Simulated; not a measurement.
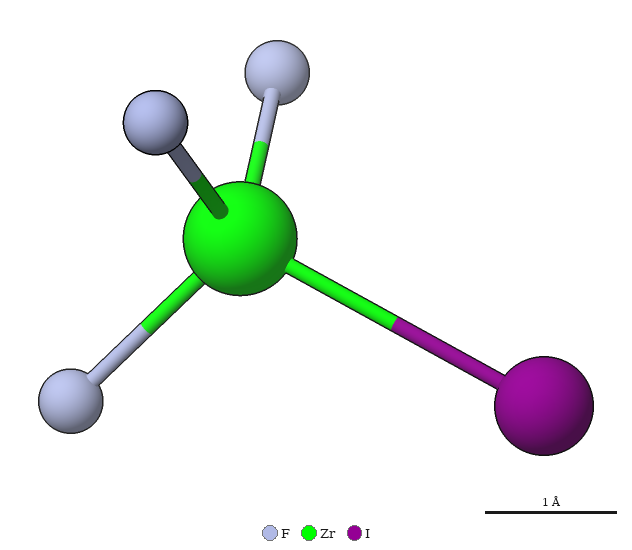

The picture shows the input geometry.

Input:

```yaml
crystal:
  periodic: [false, false, false]
  atoms:
    - {symbol: F, position_ang: [-0.752501, -0.289661, 1.757771]}
    - {symbol: Zr, position_ang: [0.004539, -0.163167, 0.036643]}
    - {symbol: F, position_ang: [1.743193, -0.888871, 0.079607]}
    - {symbol: F, position_ang: [-1.045033, -1.163750, -1.166944]}
    - {symbol: I, position_ang: [0.099702, 2.431751, -0.748478]}
basis:
  gaussian: {orbitals: def2-SVP}
hamiltonian: {xc: {name: BLYP}, dispersion: d3bjatm}
md: {timestep: 0.5 fs, n_steps: 50, ensemble: nvt_nose_hoover, temperature: 1500, initial_velocities: maxwell_boltzmann, seed: 311}
```

It was started with:

```sh
dft run in.yaml --threads 4 --pin off --events-out ev --progress --plain --max-ram 10444MiB
```

Result (its end):

```
mean field -17531.42956517 eV, -644.2681532903 hartree, gradient 1.8e-5 eV, S^2 0.000000; 1 other end points of the search recorded, 0 dependent functions left out
the calculation of the forces begins
reference -17531.42994977 eV, -644.2681674239 hartree; 32, 32 occupied and 67, 67 virtual orbitals, 1038 factors
md step    50: t =    25.00 fs  T =   909.7 K  F+E_penalty+E_count = -17531.68794762 eV  E_kin = 0.352780 eV  conserved = -17531.34021873 eV  (29 SCF iters)
Total energy: -17531.68833221 eV, -644.2776628037 hartree
Atom 0 at    -0.649329    -0.069553     1.876309 Å, force     0.101202    -0.195149    -0.933037 eV/Å
Atom 1 at    -0.007051    -0.129057     0.032992 Å, force     0.068879    -2.413496     0.106205 eV/Å
Atom 2 at     1.770504    -0.935314     0.089828 Å, force    -0.914476     0.523094    -0.051010 eV/Å
Atom 3 at    -0.999063    -1.060334    -1.414638 Å, force     0.596964     0.633763     1.321616 eV/Å
Atom 4 at     0.081617     2.365751    -0.728048 Å, force     0.147430     1.451788    -0.443774 eV/Å
Dipole moment:    -0.074031     0.143435    -0.001741 e Å
```

The calculation finished and met its thresholds.

Cost: the run behind this (5 atoms in its input) took 57 s (wall time) on 4 threads of Arm Neoverse V1. The host was shared, so the time is rough. The program was a development build.
